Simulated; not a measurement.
# AlCd3: a trial structure relaxed, part 2 of 3

Where does AlCd3 go from the start given, Li3N type (P6/mmm, No. 191)?

DFT PBE, scalar-relativistic, plane waves, PAW.

## Step 3: Coarse relaxation

The input, input.yaml:

```yaml
crystal:
  lattice:
    - [4.5838300625, 0.0, 0.0]
    - [-2.2919150313, 3.9697132809, 0.0]
    - [0.0, 0.0, 4.8377569621]
  atoms:
    - { symbol: Al, position: [0.0, 0.0, 0.0] }
    - { symbol: Cd, position: [0.0, 0.0, 0.5] }
    - { symbol: Cd, position: [0.3333333333, 0.6666666667, 0.0] }
    - { symbol: Cd, position: [0.6666666667, 0.3333333333, 0.0] }
basis:
  ecutwfc: 420
kpoints:
  mp_grid: { grid: [6, 6, 4] }
hamiltonian:
  xc: pbe
scf:
  occupations: { method: gaussian, width: 0.1 }
  lower_state_search: "off"
output:
  forces: true
  stress: true
  eigenvalues: true
relax:
  adjacent_minimum: "off"
  f_tol: 0.04
  max_steps: 70
  cell: { stress_tol: 0.4 }
```

Launch:

```
> dft run input.yaml --threads 1 --pin off --max-ram 2560MiB --backend cpu --events-out ev --progress --plain --runs-dir out
```

The log of the run:

```text
Warning: RAYON_NUM_THREADS=1 ignored (pool sized by the plan → 1); use --threads N
Engine: dft, x86_64-unknown-linux-gnu
Pseudopotentials: kind: paw
Pseudopotential: Al, paw, valence charge 3, recommended cutoff 420 eV (normal), Al.paw
Pseudopotential: Cd, paw, valence charge 20, recommended cutoff 420 eV (normal), Cd.paw
Functional definition: PBE
  parameter kappa = 0.804
  parameter beta = 0.06672455060314922
  exchange = pbe_x(kappa = kappa, mu = beta*pi^2/3)
  correlation = pbe_c(beta = beta)
Crystal: 4 atoms, lattice volume = 88.030 Å³
Basis set: ecut = 420 eV, 1727 PW (Γ), exchange–correlation on 64×64×72 points (8 copies of the dense FFT grid, shifted against one another)
Bands: 38, of which v1, the nominal top of the filled ones, is band 32 counted from 1 (31 counted from 0)
Symmetry: 24 space group operations
Space group: P6/mmm (ITA 191), of the structure as read, at distance tolerance 4.4e-5 Å
k-points: 21 of 144
Non-local potential: Al, projectors of the file, l = 0: 2, l = 1: 2, l = 2: 1
Non-local potential: Cd, projectors of the file, l = 0: 3, l = 1: 2, l = 2: 2, l = 3: 1
PAW form: soft (Blöchl's): semilocal exchange-correlation on the pseudo side does not see the compensation charge
PAW one-centre angular grid: Al, 110 points (default); XC on 64 Gauss nodes
PAW one-centre angular grid: Cd, 590 points (default); XC on 64 Gauss nodes
Initial density: superposition of atomic densities (neutral atoms: chi_scale 0, normalization atom), corrected by the library's trained network
Initial wavefunctions: pseudopotential atomic-orbital guess
Functional: x = pbe(κ = 0.804, μ = 0.2195149727645171), c = pbe(β = 0.06672455060314922)
SCF iter   1: F=—  HF=-25298.663261 eV  |F-HF|=—  |Δ(HF+E_count)|=         —  Δρ=2.84e-3  dr2=1.61e-2  ethr=1.77e-3  ⟨swp⟩=6.0  Hψ=2922  notcnv=0  defer=2
preconditioner: auto → LDOS  [metal: Δε(μ)=0.022 eV  Ē_g=12.045 eV  σ=0.100 eV  W_gap=0.12  n_scr=20 (ndim 8)  ℏωp=24.7 eV  f_vac=0.085  D(μ)=3.49/eV (n_scr^D=22)  β→1.0]
SCF iter   2: F=—  HF=-25298.660135 eV  |F-HF|=—  |Δ(HF+E_count)|=   3.13e-3  Δρ=2.40e-3  dr2=3.76e-3  ethr=2.56e-5  ⟨swp⟩=2.1  Hψ=1376  notcnv=0  defer=4
SCF iter   3: F=—  HF=-25298.659813 eV  |F-HF|=—  |Δ(HF+E_count)|=   3.22e-4  Δρ=1.67e-3  dr2=2.38e-3  ethr=5.97e-6  ⟨swp⟩=2.0  Hψ=1379  notcnv=0  defer=4
SCF iter   4: F=—  HF=-25298.659092 eV  |F-HF|=—  |Δ(HF+E_count)|=   7.21e-4  Δρ=2.77e-4  dr2=1.25e-4  ethr=3.78e-6  ⟨swp⟩=2.0  Hψ=1206  notcnv=0  defer=4
SCF iter   5: F=—  HF=-25298.659070 eV  |F-HF|=—  |Δ(HF+E_count)|=   2.19e-5  Δρ=1.01e-4  dr2=1.10e-5  ethr=1.98e-7  ⟨swp⟩=2.0  Hψ=1155  notcnv=0  defer=4
SCF iter   6: F=—  HF=-25298.659112 eV  |F-HF|=—  |Δ(HF+E_count)|=   4.15e-5  Δρ=6.10e-5  dr2=3.95e-6  ethr=1.74e-8  ⟨swp⟩=2.3  Hψ=1291  notcnv=0  defer=4
SCF iter   7: F=—  HF=-25298.659111 eV  |F-HF|=—  |Δ(HF+E_count)|=   5.54e-7  Δρ=1.57e-5  dr2=4.22e-7  ethr=6.27e-9  ⟨swp⟩=2.0  Hψ=1161  notcnv=0  defer=4
SCF iter   8: F=-25298.659111 eV  HF=-25298.659111 eV  |F-HF|=5.23e-9  |Δ(HF+E_count)|=   4.94e-8  Δρ=2.96e-6  dr2=5.41e-9  ethr=1.59e-10  ⟨swp⟩=8.7  Hψ=3407  notcnv=0
SCF 1 converged in 8 iterations: F = -25298.659111 eV  dr2 = 5.41e-9
relax step   1: F+E_penalty+E_count = -25298.65911127 eV  Δ(F+E_penalty+E_count) = +0.000e0 eV  max|allowed force component| = 3.701e-17 eV/Å  Δτ_max = 0.0000 Å  P = +16.612 GPa  Ω = 88.030 Å³  (8 SCF iters, dr2 threshold 1.00e-7 eV, accepted)
Crystal: 4 atoms, lattice volume = 101.529 Å³
Basis set: ecut = 420 eV, 1961 PW (Γ), exchange–correlation on 64×64×72 points (8 copies of the dense FFT grid, shifted against one another)
Initial density: handed on by an earlier stage of this run
Initial wavefunctions: those handed on with the density
iter 1 solved again at ethr=1.89e-4 eV; its pass at ethr=3.10e-3 eV (dr2=1.19e-1 eV) is discarded
SCF iter   1: F=—  HF=-25299.618787 eV  |F-HF|=—  |Δ(HF+E_count)|=         —  Δρ=8.93e-3  dr2=1.20e-1  ethr=1.89e-4  ⟨swp⟩=1.1  Hψ=4145  notcnv=0
preconditioner: auto → LDOS  [insulator: Δε(μ)=0.109 eV  Ē_g=11.513 eV  σ=0.100 eV  W_gap=0.51  n_scr=22 (ndim 8)  ℏωp=23.0 eV  f_vac=0.118  D(μ)=1.72/eV (n_scr^D=8)  ε∞_Penn≈5.0  β→1.0]
SCF iter   2: F=—  HF=-25299.602327 eV  |F-HF|=—  |Δ(HF+E_count)|=   1.65e-2  Δρ=1.12e-2  dr2=8.74e-2  ethr=1.89e-4  ⟨swp⟩=2.3  Hψ=1541  notcnv=0
SCF iter   3: F=—  HF=-25299.575474 eV  |F-HF|=—  |Δ(HF+E_count)|=   2.69e-2  Δρ=2.06e-3  dr2=4.44e-3  ethr=1.39e-4  ⟨swp⟩=2.0  Hψ=1567  notcnv=0  defer=20
SCF iter   4: F=—  HF=-25299.574198 eV  |F-HF|=—  |Δ(HF+E_count)|=   1.28e-3  Δρ=3.37e-4  dr2=1.28e-4  ethr=7.05e-6  ⟨swp⟩=2.0  Hψ=1206  notcnv=0  defer=20
SCF iter   5: F=—  HF=-25299.574186 eV  |F-HF|=—  |Δ(HF+E_count)|=   1.16e-5  Δρ=8.93e-5  dr2=8.63e-6  ethr=2.04e-7  ⟨swp⟩=2.0  Hψ=1177  notcnv=0  defer=20
SCF iter   6: F=—  HF=-25299.574184 eV  |F-HF|=—  |Δ(HF+E_count)|=   2.11e-6  Δρ=3.59e-5  dr2=8.29e-7  ethr=1.37e-8  ⟨swp⟩=2.0  Hψ=1383  notcnv=0  defer=20
SCF iter   7: F=-25299.574184 eV  HF=-25299.574184 eV  |F-HF|=9.59e-9  |Δ(HF+E_count)|=   1.51e-7  Δρ=6.53e-6  dr2=4.74e-8  ethr=6.35e-10  ⟨swp⟩=6.9  Hψ=3176  notcnv=0
SCF 2 converged in 7 iterations: F = -25299.574184 eV  dr2 = 4.74e-8
relax step   2: F+E_penalty+E_count = -25299.57418409 eV  Δ(F+E_penalty+E_count) = -9.151e-1 eV  max|allowed force component| = 2.429e-17 eV/Å  Δτ_max = 0.0000 Å  P = +6.088 GPa  Ω = 101.529 Å³  energy of the carried Pulay correction = -4.991e-3 eV  (7 SCF iters, dr2 threshold 4.00e-7 eV, accepted)
Crystal: 4 atoms, lattice volume = 111.432 Å³
Basis set: ecut = 420 eV, 2147 PW (Γ), exchange–correlation on 64×64×72 points (8 copies of the dense FFT grid, shifted against one another)
iter 1 solved again at ethr=5.77e-5 eV; its pass at ethr=3.10e-3 eV (dr2=3.64e-2 eV) is discarded
SCF iter   1: F=—  HF=-25299.820776 eV  |F-HF|=—  |Δ(HF+E_count)|=         —  Δρ=4.67e-3  dr2=4.18e-2  ethr=5.77e-5  ⟨swp⟩=1.0  Hψ=3671  notcnv=0
preconditioner: auto → LDOS  [metal: Δε(μ)=0.060 eV  Ē_g=11.027 eV  σ=0.100 eV  W_gap=0.33  n_scr=22 (ndim 8)  ℏωp=22.0 eV  f_vac=0.144  D(μ)=2.03/eV (n_scr^D=8)  β→1.0]
SCF iter   2: F=—  HF=-25299.812520 eV  |F-HF|=—  |Δ(HF+E_count)|=   8.26e-3  Δρ=5.31e-3  dr2=2.14e-2  ethr=5.77e-5  ⟨swp⟩=2.0  Hψ=1502  notcnv=0
SCF iter   3: F=—  HF=-25299.806487 eV  |F-HF|=—  |Δ(HF+E_count)|=   6.03e-3  Δρ=1.40e-3  dr2=2.13e-3  ethr=3.40e-5  ⟨swp⟩=2.0  Hψ=1455  notcnv=0
SCF iter   4: F=—  HF=-25299.805856 eV  |F-HF|=—  |Δ(HF+E_count)|=   6.31e-4  Δρ=2.77e-4  dr2=9.44e-5  ethr=3.39e-6  ⟨swp⟩=2.0  Hψ=1186  notcnv=0
SCF iter   5: F=—  HF=-25299.805816 eV  |F-HF|=—  |Δ(HF+E_count)|=   4.06e-5  Δρ=1.05e-4  dr2=9.43e-6  ethr=1.50e-7  ⟨swp⟩=2.0  Hψ=1198  notcnv=0
SCF iter   6: F=-25299.805813 eV  HF=-25299.805813 eV  |F-HF|=1.81e-8  |Δ(HF+E_count)|=   2.63e-6  Δρ=1.36e-5  dr2=3.58e-7  ethr=6.35e-10  ⟨swp⟩=5.7  Hψ=3921  notcnv=0
SCF 3 converged in 6 iterations: F = -25299.805813 eV  dr2 = 3.58e-7
relax step   3: F+E_penalty+E_count = -25299.80581298 eV  Δ(F+E_penalty+E_count) = -2.316e-1 eV  max|allowed force component| = 6.303e-17 eV/Å  Δτ_max = 0.0000 Å  P = +1.825 GPa  Ω = 111.432 Å³  energy of the carried Pulay correction = -8.227e-3 eV  (6 SCF iters, dr2 threshold 4.00e-7 eV, accepted)
Crystal: 4 atoms, lattice volume = 118.326 Å³
Basis set: ecut = 420 eV, 2317 PW (Γ), exchange–correlation on 64×64×72 points (8 copies of the dense FFT grid, shifted against one another)
iter 1 solved again at ethr=1.65e-5 eV; its pass at ethr=3.10e-3 eV (dr2=1.04e-2 eV) is discarded
SCF iter   1: F=—  HF=-25299.844779 eV  |F-HF|=—  |Δ(HF+E_count)|=         —  Δρ=2.52e-3  dr2=1.27e-2  ethr=1.65e-5  ⟨swp⟩=2.0  Hψ=4215  notcnv=0
preconditioner: auto → LDOS  [metal: Δε(μ)=0.018 eV  Ē_g=10.759 eV  σ=0.100 eV  W_gap=0.10  n_scr=22 (ndim 8)  ℏωp=21.3 eV  f_vac=0.164  D(μ)=1.70/eV (n_scr^D=8)  β→1.0]
SCF iter   2: F=—  HF=-25299.842719 eV  |F-HF|=—  |Δ(HF+E_count)|=   2.06e-3  Δρ=2.91e-3  dr2=7.36e-3  ethr=1.65e-5  ⟨swp⟩=2.0  Hψ=1295  notcnv=0
SCF iter   3: F=—  HF=-25299.840539 eV  |F-HF|=—  |Δ(HF+E_count)|=   2.18e-3  Δρ=7.16e-4  dr2=5.51e-4  ethr=1.17e-5  ⟨swp⟩=2.0  Hψ=1340  notcnv=0
SCF iter   4: F=—  HF=-25299.840374 eV  |F-HF|=—  |Δ(HF+E_count)|=   1.65e-4  Δρ=1.19e-4  dr2=1.78e-5  ethr=8.75e-7  ⟨swp⟩=2.0  Hψ=1165  notcnv=0
SCF iter   5: F=—  HF=-25299.840341 eV  |F-HF|=—  |Δ(HF+E_count)|=   3.35e-5  Δρ=4.54e-5  dr2=1.98e-6  ethr=2.83e-8  ⟨swp⟩=2.0  Hψ=1188  notcnv=0
SCF iter   6: F=-25299.840340 eV  HF=-25299.840340 eV  |F-HF|=8.27e-9  |Δ(HF+E_count)|=   4.54e-7  Δρ=8.56e-6  dr2=1.09e-7  ethr=6.35e-10  ⟨swp⟩=6.4  Hψ=3423  notcnv=0
SCF 4 converged in 6 iterations: F = -25299.840340 eV  dr2 = 1.09e-7
relax step   4: F+E_penalty+E_count = -25299.84034031 eV  Δ(F+E_penalty+E_count) = -3.453e-2 eV  max|allowed force component| = 9.136e-17 eV/Å  Δτ_max = 0.0000 Å  P = -0.239 GPa  Ω = 118.326 Å³  energy of the carried Pulay correction = -1.030e-2 eV  (6 SCF iters, dr2 threshold 4.00e-7 eV, accepted)
Basis set: ecut = 420 eV, 2317 PW (Γ), exchange–correlation on 72×72×80 points (8 copies of the dense FFT grid, shifted against one another)
Initial wavefunctions: pseudopotential atomic-orbital guess (no wavefunctions were taken with the density)
iter 1 solved again at ethr=1.70e-7 eV; its pass at ethr=3.10e-3 eV (dr2=1.07e-4 eV) is discarded
SCF iter   1: F=—  HF=-25299.867495 eV  |F-HF|=—  |Δ(HF+E_count)|=         —  Δρ=5.21e-4  dr2=6.59e-5  ethr=1.70e-7  ⟨swp⟩=3.0  Hψ=4994  notcnv=0
preconditioner: auto → LDOS  [metal: Δε(μ)=0.030 eV  Ē_g=10.696 eV  σ=0.100 eV  W_gap=0.17  n_scr=22 (ndim 8)  ℏωp=21.3 eV  f_vac=0.164  D(μ)=1.64/eV (n_scr^D=8)  β→1.0]
SCF iter   2: F=—  HF=-25299.867721 eV  |F-HF|=—  |Δ(HF+E_count)|=   2.26e-4  Δρ=3.81e-4  dr2=1.16e-4  ethr=1.05e-7  ⟨swp⟩=2.0  Hψ=1460  notcnv=0
SCF iter   3: F=—  HF=-25299.867673 eV  |F-HF|=—  |Δ(HF+E_count)|=   4.82e-5  Δρ=8.99e-5  dr2=5.60e-6  ethr=1.05e-7  ⟨swp⟩=2.0  Hψ=1458  notcnv=0
SCF iter   4: F=—  HF=-25299.867657 eV  |F-HF|=—  |Δ(HF+E_count)|=   1.53e-5  Δρ=1.27e-5  dr2=1.20e-7  ethr=8.89e-9  ⟨swp⟩=2.8  Hψ=1673  notcnv=0
SCF iter   5: F=-25299.867657 eV  HF=-25299.867657 eV  |F-HF|=4.91e-10  |Δ(HF+E_count)|=   2.20e-8  Δρ=1.45e-6  dr2=2.47e-9  ethr=4.06e-12  ⟨swp⟩=3.2  Hψ=3319  notcnv=0
SCF 5 converged in 5 iterations: F = -25299.867657 eV  dr2 = 2.47e-9
relax step   5: F+E_penalty+E_count = -25299.86765746 eV  Δ(F+E_penalty+E_count) = -2.732e-2 eV  max|allowed force component| = 8.674e-17 eV/Å  Δτ_max = 0.0000 Å  P = +0.226 GPa  Ω = 118.326 Å³  stress off target by 4.10e-1 GPa  SCF on the basis re-selected at this cell (its energy is not comparable with the rows above)  (5 SCF iters)
basis re-selected at this cell: Δ(F+E_penalty+E_count) = -2.732e-2 eV, ΔP = +0.465 GPa vs the last step (what re-selecting the basis moved, of the pressure what is left beyond the Pulay correction that the steps carried, after the strain that the cell walked since its last selection, with what the two solves' SCF thresholds leave and, on support functions, any second-order correction that the steps lacked; it is no measure of the basis error at this ecutwfc). The dense FFT grid was sized anew with the basis: this SCF ran on 36×36×40 points, the steps before it on 32×32×36, so part of this shift can come from that change (see relax.cell in the input reference). This SCF's stress stands 4.10e-1 GPa from its target on what of the cell is left free (relax.cell.stress_tol is 4.00e-1 GPa) and its largest allowed force component is 8.67e-17 eV/Å (relax.f_tol is 4.00e-2 eV/Å): not within both, so this SCF does not close the relaxation
Crystal: 4 atoms, lattice volume = 119.162 Å³
Basis set: ecut = 420 eV, 2341 PW (Γ), exchange–correlation on 72×72×80 points (8 copies of the dense FFT grid, shifted against one another)
iter 1 solved again at ethr=4.55e-7 eV; its pass at ethr=3.10e-3 eV (dr2=2.86e-4 eV) is discarded
SCF iter   1: F=—  HF=-25299.868637 eV  |F-HF|=—  |Δ(HF+E_count)|=         —  Δρ=4.09e-4  dr2=2.80e-4  ethr=4.55e-7  ⟨swp⟩=2.2  Hψ=3729  notcnv=0
preconditioner: auto → LDOS  [metal: Δε(μ)=0.048 eV  Ē_g=10.677 eV  σ=0.100 eV  W_gap=0.26  n_scr=22 (ndim 8)  ℏωp=21.2 eV  f_vac=0.165  D(μ)=1.52/eV (n_scr^D=8)  β→1.0]
SCF iter   2: F=—  HF=-25299.868660 eV  |F-HF|=—  |Δ(HF+E_count)|=   2.30e-5  Δρ=4.14e-4  dr2=1.54e-4  ethr=4.45e-7  ⟨swp⟩=2.0  Hψ=1418  notcnv=0
SCF iter   3: F=—  HF=-25299.868614 eV  |F-HF|=—  |Δ(HF+E_count)|=   4.52e-5  Δρ=1.34e-4  dr2=1.65e-5  ethr=2.45e-7  ⟨swp⟩=2.0  Hψ=1409  notcnv=0
SCF iter   4: F=—  HF=-25299.868609 eV  |F-HF|=—  |Δ(HF+E_count)|=   5.23e-6  Δρ=2.27e-5  dr2=5.26e-7  ethr=2.62e-8  ⟨swp⟩=2.0  Hψ=1244  notcnv=0
SCF iter   5: F=-25299.868609 eV  HF=-25299.868609 eV  |F-HF|=5.24e-10  |Δ(HF+E_count)|=   2.99e-9  Δρ=2.84e-6  dr2=8.18e-9  ethr=6.35e-10  ⟨swp⟩=4.4  Hψ=2663  notcnv=0
SCF 6 converged in 5 iterations: F = -25299.868609 eV  dr2 = 8.18e-9
relax step   6: F+E_penalty+E_count = -25299.86860916 eV  Δ(F+E_penalty+E_count) = -9.517e-4 eV  max|allowed force component| = 2.429e-17 eV/Å  Δτ_max = 0.0000 Å  P = +0.068 GPa  Ω = 119.162 Å³  energy of the carried Pulay correction = -2.385e-4 eV  (5 SCF iters, dr2 threshold 4.00e-7 eV, accepted)
iter 1 solved again at ethr=3.17e-8 eV; its pass at ethr=3.10e-3 eV (dr2=1.99e-5 eV) is discarded
SCF iter   1: F=—  HF=-25299.868788 eV  |F-HF|=—  |Δ(HF+E_count)|=         —  Δρ=1.67e-5  dr2=5.98e-8  ethr=3.17e-8  ⟨swp⟩=3.3  Hψ=5084  notcnv=0
preconditioner: auto → LDOS  [metal: Δε(μ)=0.048 eV  Ē_g=10.671 eV  σ=0.100 eV  W_gap=0.26  n_scr=22 (ndim 8)  ℏωp=21.2 eV  f_vac=0.165  D(μ)=1.51/eV (n_scr^D=8)  β→1.0]
SCF iter   2: F=—  HF=-25299.868841 eV  |F-HF|=—  |Δ(HF+E_count)|=   5.32e-5  Δρ=6.96e-6  dr2=3.60e-8  ethr=9.49e-11  ⟨swp⟩=2.0  Hψ=1462  notcnv=0
SCF iter   3: F=—  HF=-25299.868841 eV  |F-HF|=—  |Δ(HF+E_count)|=   1.06e-8  Δρ=3.47e-6  dr2=1.03e-8  ethr=5.72e-11  ⟨swp⟩=2.0  Hψ=1447  notcnv=0
SCF iter   4: F=-25299.868841 eV  HF=-25299.868841 eV  |F-HF|=6.29e-10  |Δ(HF+E_count)|=   2.18e-9  Δρ=1.00e-6  dr2=8.81e-10  ethr=4.06e-12  ⟨swp⟩=3.5  Hψ=2879  notcnv=0
SCF 7 converged in 4 iterations: F = -25299.868841 eV  dr2 = 8.81e-10
relax step   7: F+E_penalty+E_count = -25299.86884146 eV  Δ(F+E_penalty+E_count) = -2.323e-4 eV  max|allowed force component| = 3.007e-17 eV/Å  Δτ_max = 0.0000 Å  P = +0.067 GPa  Ω = 119.162 Å³  stress off target by 7.01e-2 GPa  SCF on the basis re-selected at this cell (its energy is not comparable with the rows above)  (4 SCF iters)
basis re-selected at this cell: Δ(F+E_penalty+E_count) = -2.323e-4 eV, ΔP = -0.001 GPa vs the last step (what re-selecting the basis moved, of the pressure what is left beyond the Pulay correction that the steps carried, after the strain that the cell walked since its last selection, with what the two solves' SCF thresholds leave and, on support functions, any second-order correction that the steps lacked; it is no measure of the basis error at this ecutwfc). This SCF's stress stands 7.01e-2 GPa from its target on what of the cell is left free (relax.cell.stress_tol is 4.00e-1 GPa) and its largest allowed force component is 3.01e-17 eV/Å (relax.f_tol is 4.00e-2 eV/Å): within both
SCF converged after 4 iterations
Free energy (F): -25299.868841 eV
Harris-Foulkes:  -25299.868841 eV  (|F-HF|=6.29e-10)
Internal energy: -25299.861296 eV  (E = F + TS)
E sigma→0 (E₀):  -25299.865069 eV
Entropy (-TS):   -0.007545 eV (-1.886 meV/atom)
Fermi energy:    7.855400 eV
--- Per-component energies (eV) ---
  E_band       = -1561.631013
  E_kinetic    = 1535.226043
  E_local      = -12044.385632  (includes V_loc(G=0)·N_el)
  E_nonlocal   = 105.460674
  E_hartree    = 5576.350302
  E_xc         = -568.887042
  E_vxc        = -692.309802  (∫ρ·V_xc dr)
  E_paw        = -12713.077450  (= ΣΔE_a)
  E_vpaw       = -1618.326629  (= ΣTr[D̂ρ^β])
  E_aug_tail   = 0.000037  (compensation charges beyond the density's cutoff)
  E_ewald      = -7190.548228
  E_smearing   = -0.007545  (= −TS)
  E_closure    = -0.000000  (closes the sum)
  Σ components = -25299.868841   (vs F -25299.868841, Δ=0.00e0)
--- Forces (eV/Å), atoms counted from 1 ---
  atom   1  Al    -0.00000000    -0.00000000     0.00000000
  atom   2  Cd     0.00000000     0.00000000     0.00000000
  atom   3  Cd     0.00000000    -0.00000000     0.00000000
  atom   4  Cd    -0.00000000     0.00000000    -0.00000000
  max |Σ_I F_I| component: 9.25e-18 eV/Å
--- Stress (GPa, compression-positive) ---
        0.070111      -0.000000       0.000000
       -0.000000       0.070111      -0.000000
        0.000000      -0.000000       0.059572
  P = ⅓ Tr σ = 0.0666 GPa (0.666 kbar)
--- Band table (eV; the first three rows and the last of 21) ---
  k-point 0: bands = ["-95.0625", "-95.0577", "-94.7228", "-56.1256", "-56.1196", "-56.1187", "-56.1187", "-56.0837", "-56.0837", "-55.7759", "-55.7759", "-55.7647", "-1.7036", "-1.1332", "-1.1332", "-1.0906", "-1.0906", "-1.0384", "-1.0384", "-0.8324", "-0.7592", "-0.7592", "-0.6360", "-0.5478", "-0.5478", "-0.5066", "-0.5066", "0.5467", "6.0798", "6.2704", "8.5240", "8.5240", "8.8436", "9.2312", "9.2312", "10.2149", "12.3705", "13.7241"]
  k-point 1: bands = ["-95.0625", "-95.0577", "-94.7228", "-56.1256", "-56.1196", "-56.1187", "-56.1187", "-56.0837", "-56.0837", "-55.7759", "-55.7759", "-55.7647", "-1.6557", "-1.1330", "-1.1330", "-1.1003", "-1.1003", "-1.0620", "-1.0620", "-0.8058", "-0.7254", "-0.7254", "-0.6323", "-0.5379", "-0.5379", "-0.5199", "-0.5199", "0.6505", "4.2823", "7.7693", "8.7791", "8.7791", "9.2859", "9.2859", "9.9393", "10.3557", "11.7287", "12.2910"]
  k-point 2: bands = ["-95.0625", "-95.0577", "-94.7228", "-56.1256", "-56.1196", "-56.1187", "-56.1187", "-56.0837", "-56.0837", "-55.7759", "-55.7759", "-55.7647", "-1.6083", "-1.1326", "-1.1326", "-1.1097", "-1.1097", "-1.0823", "-1.0823", "-0.7776", "-0.6911", "-0.6911", "-0.6286", "-0.5369", "-0.5369", "-0.5283", "-0.5283", "0.7960", "3.4567", "8.0723", "9.1440", "9.1440", "9.3436", "9.3436", "10.5316", "11.0721", "11.3503", "11.3503"]
  k-point 20: bands = ["-95.0601", "-95.0601", "-94.7228", "-56.1226", "-56.1226", "-56.1218", "-56.1012", "-56.1012", "-56.0806", "-55.7759", "-55.7759", "-55.7647", "-1.7291", "-1.3116", "-1.3116", "-1.2372", "-0.9160", "-0.9160", "-0.7458", "-0.7127", "-0.7127", "-0.6177", "-0.6177", "-0.6056", "-0.5366", "-0.5366", "-0.3242", "2.6985", "3.7853", "3.7853", "4.7834", "7.9266", "7.9266", "11.6141", "11.9810", "11.9810", "14.4098", "14.5622"]
--- Relaxed structure (5 steps of the walk, 5 accepted, 2 SCFs on fresh bases) ---
  F+E_penalty+E_count = -25299.86884146 eV   max|allowed force component| = 3.007e-17 eV/Å   (the final SCF, on the basis selected at the relaxed cell)
  cell:  # Å, volume = 119.1620 Å³
    - [5.0171481588196665, 3.159628644785002e-11, 1.9037875906228685e-17]
    - [-2.508574079437197, 4.344977760072357, -9.518937953218178e-18]
    - [2.0092502438244797e-17, -1.3963127640925243e-33, 5.466297715331394]
  atoms:
    - { symbol: Al, position: [9.05722650024566e-34, 7.479487276035947e-35, 0.0] }
    - { symbol: Cd, position: [7.703719777548943e-34, 4.063180925943692e-34, 0.5] }
    - { symbol: Cd, position: [0.3333333333333334, 0.6666666666666669, -7.796722545042186e-34] }
    - { symbol: Cd, position: [0.666666666666667, 0.33333333333333337, 7.703719777548943e-34] }
```

Wall time 38 s (1 thread of Intel Xeon Platinum 8259CL at 2.50GHz (Skylake/Cascade Lake), shared host); peak memory 0.43 GiB.

Relaxation path:

```
step  energy from step 1 (eV/cell)  largest force component (eV/Å)  pressure (GPa)  volume (Å³)
   1                        0.0000                          0.0000           16.61        88.03
   2                       -0.9151                          0.0000            6.09       101.53
   3                       -1.1467                          0.0000            1.83       111.43
   4                       -1.1812                          0.0000           -0.24       118.33
   5                       -1.2085                          0.0000            0.23       118.33
   6                       -1.2095                          0.0000            0.07       119.16
   7                       -1.2097                          0.0000            0.07       119.16
```

Step 1 is the start. Steps 5, 7 each repeat the geometry before them on a plane-wave basis chosen anew, so the energy can jump there without any move.

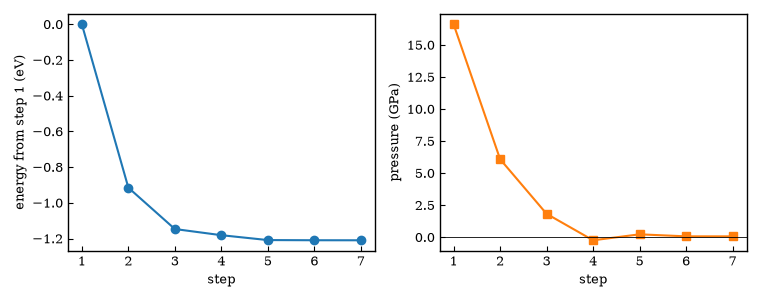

Energy and pressure along the relaxation.

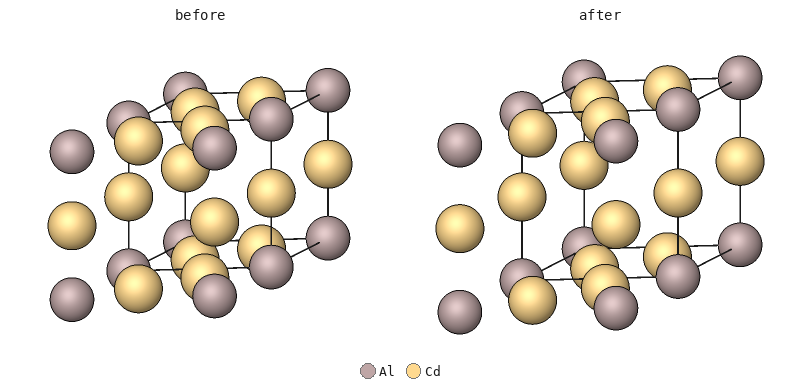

The structure before (left) and after (right) the relaxation, drawn at the same scale.

|  | before | after | change |
| --- | --- | --- | --- |
| a (Å) | 4.584 | 5.017 | +9.5 % |
| b (Å) | 4.584 | 5.017 | +9.5 % |
| c (Å) | 4.838 | 5.466 | +13.0 % |
| volume (Å³/atom) | 22.01 | 29.79 | +35.4 % |
| shortest distance (Å) | 2.419 | 2.733 | +13.0 % |
| space group (0.01 Å) | P6/mmm | P6/mmm | same |

The run keeps the 24 symmetry operations of the start, so it could not have lowered the symmetry.

[end of part 2 of 3]
